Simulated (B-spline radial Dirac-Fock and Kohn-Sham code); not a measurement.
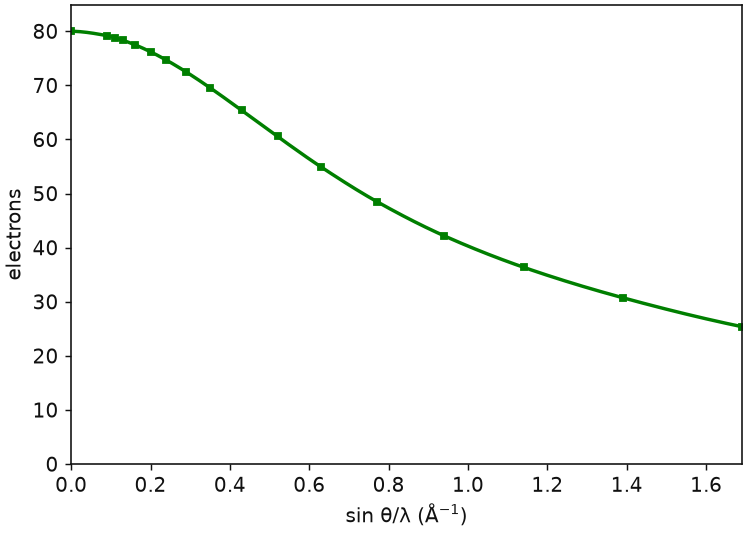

The X-ray form factor f against sin θ/λ. Computed with a B-spline radial code: the spherical Dirac–Fock density (average of configuration).

> The nuclear charge is 102. What is the species?

No²²⁺: f(0) = 80 electrons, so the charge is 102 − 80 = +22.
